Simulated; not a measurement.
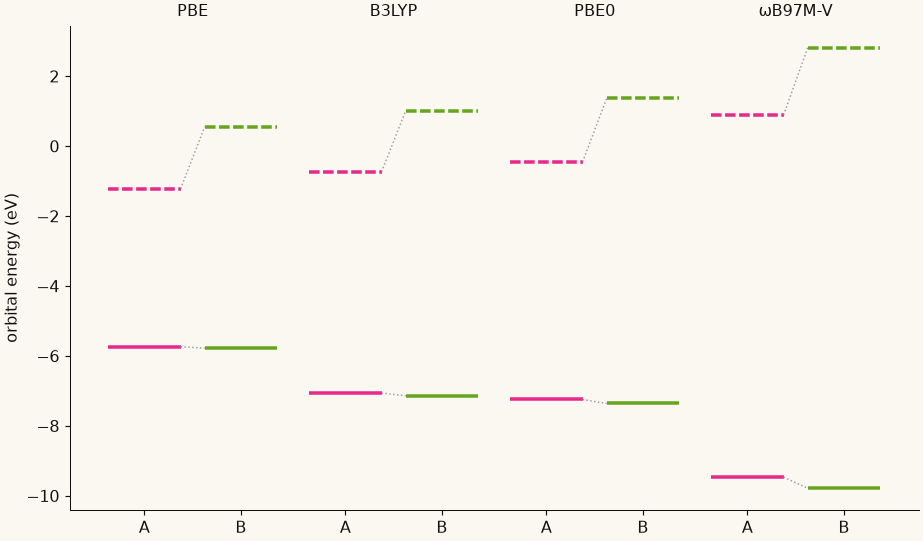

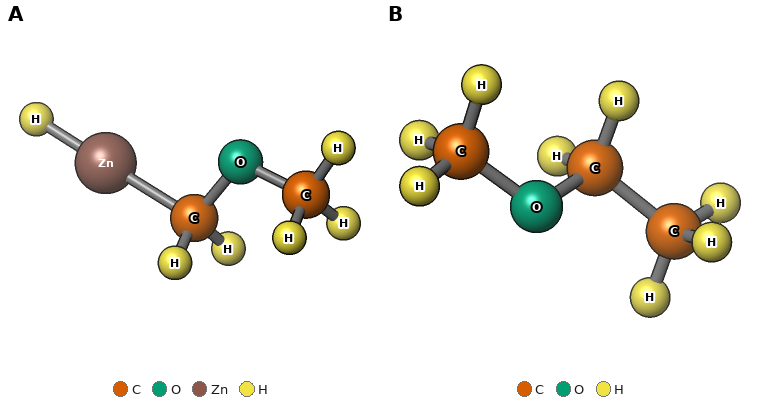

One change: A, C₂H₆OZn (SMILES CO[CH2][ZnH]), becomes B, C₃H₈O (SMILES CCOC). ZnH on C is replaced by CH₃. HOMO (solid) and LUMO (dashed) computed in def2-TZVPP at PBE0-D4/def2-TZVP geometries, both minima by their frequencies, gas phase. Empty levels above zero depend strongly on the basis.

> What does the change do to HOMO and LUMO?

PBE: the HOMO falls by 0.04 eV, the LUMO rises by 1.77 eV, and the separation goes from 4.52 to 6.33 eV. B3LYP: the HOMO falls by 0.08 eV, the LUMO rises by 1.75 eV, and the separation goes from 6.33 to 8.16 eV. PBE0: the HOMO falls by 0.11 eV, the LUMO rises by 1.82 eV, and the separation goes from 6.80 to 8.73 eV. ωB97M-V: the HOMO falls by 0.32 eV, the LUMO rises by 1.92 eV, and the separation goes from 10.36 to 12.60 eV.

> Do the functionals agree on the effect?

They agree on the direction for both levels; the HOMO shift lies between −0.32 and −0.04 eV and the LUMO shift between 1.75 and 1.92 eV, while the separations themselves differ by up to 6.3 eV between functionals.

Caveats: one conformer of each flexible molecule.
